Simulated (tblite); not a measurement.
**Property calculation of CH7BClNSi**

System: CH7BClNSi, multiplicity 3, SMILES BN(C)[SiH2]Cl.
Method: GFN2-xTB, U-SCC (tblite 0.8.0).

The geometry is that of the parent species in another charge or spin state. The geometry: force field.

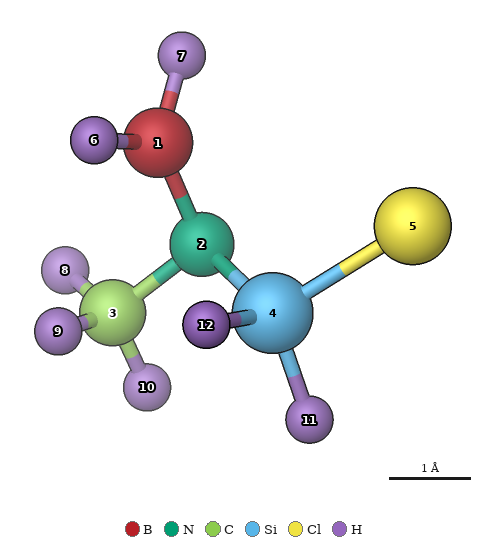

**Figure 1.** The structure (ball-and-stick view, seen at a tilt; atoms are numbered from 1 in the order of the input).

Input file (script.py):
```python
import json
import numpy as np
from tblite.interface import Calculator
from tblite.interface import symbols_to_numbers

symbols = list(map(str, np.loadtxt("molecule.xyz", skiprows=2, usecols=0, dtype=str, ndmin=1)))
numbers = np.array(symbols_to_numbers(symbols))
positions = np.loadtxt("molecule.xyz", skiprows=2, usecols=(1, 2, 3), ndmin=2) / 0.529177210903

def energy(solvent=None):
    tb = Calculator("GFN2-xTB", numbers, positions, charge=0, uhf=2)
    tb.set("verbosity", 0)
    tb.set("mixer-damping", 0.1)
    tb.add("spin-polarization", 1.0)
    if solvent:
        tb.add("alpb-solvation", solvent)
    return tb.singlepoint()

sp = energy()
solvents = ["phenol", "chcl3", "ethylacetate", "benzene", "aniline", "dmf", "hexadecane", "cs2"]
runs = [energy(s) for s in solvents]
print(f"gas phase: E = {sp.get('energy'):.8f} Eh, dipole {np.linalg.norm(sp.get('dipole')) * 2.541746:.3f} D")
print("solvent          dG(solv)/kJ/mol   dipole/D")
for s, x in zip(solvents, runs):
    print(f"{s:<14} {(x.get('energy') - sp.get('energy')) * 2625.4996:12.4f} {np.linalg.norm(x.get('dipole')) * 2.541746:12.3f}")
out = {k: np.asarray(sp.get(k)).tolist() for k in ("energy", "gradient", "charges", "dipole", "orbital-energies", "orbital-occupations")}
out.update(symbols=symbols, positions=(positions * 0.529177210903).tolist(), state_energies=[float(x.get("energy")) for x in runs], state_dipoles=[float(np.linalg.norm(x.get("dipole"))) for x in runs])
json.dump(out, open("results.json", "w"))
```

File molecule.xyz:
```
12

B     -0.098700     1.486900     0.369200
N      0.401500     0.104700     0.442300
C      1.233300    -0.159800    -0.727200
Si    -0.917800    -1.018400     0.431500
Cl    -2.088200    -0.831500     2.190400
H     -0.785300     1.894600    -0.578200
H      0.108000     2.303800     1.227100
H      2.171500     0.553000    -0.724100
H      0.718100    -0.041800    -1.634400
H      1.683800    -1.188900    -0.622100
H     -0.508200    -2.411000     0.363500
H     -1.841100    -0.747000    -0.704100
```

Machine: 1 thread of Arm Neoverse V1, 24 GiB of memory available, shared host.

Launched with:
```bash
python script.py
```

What the program printed:
```
gas phase: E = -16.06363317 Eh, dipole 4.029 D
solvent          dG(solv)/kJ/mol   dipole/D
phenol             -26.8298        4.852
chcl3              -27.3121        4.532
ethylacetate       -24.8805        4.430
benzene            -23.3559        4.380
aniline            -24.5010        4.533
dmf                -25.1037        4.470
hexadecane         -20.8080        4.264
cs2                -22.7125        4.339
```

Summary:

- outcome: converged
- total energy: −16.063633 hartree
- basis functions: 37
- largest force: 4.189 eV/Å
- dipole moment: 4.03 D
- peak memory: 0.11 GiB

Settings chosen away from the usual ones: damping.

Time and hardware: the tblite run behind this (12 atoms in its input) took 0.28 s on one thread of Arm Neoverse V1. The machine was shared with other jobs, which can slow a run.
